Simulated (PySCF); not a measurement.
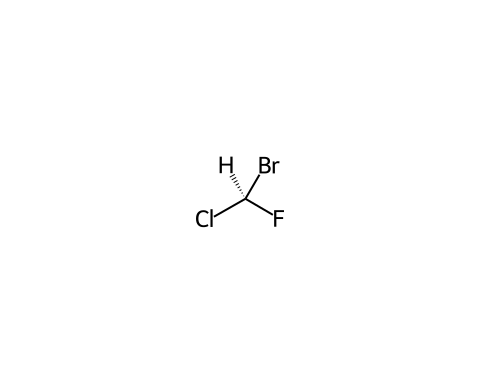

Source: calculation with PySCF.

2D structure.

Question: Write the SMILES.

Answer: F[C@@H](Cl)Br

Question: What is the molecular formula?

Answer: CHBrClF.

Question: An optimisation with PBE0-D3(BJ)/def2-SVP gave a structure of which point group?

Answer: C1.

The PBE0-D3(BJ)/def2-SVP geometry optimisation behind this (5 atoms in its input) needed 16 s of wall time on one thread (processor not recorded).
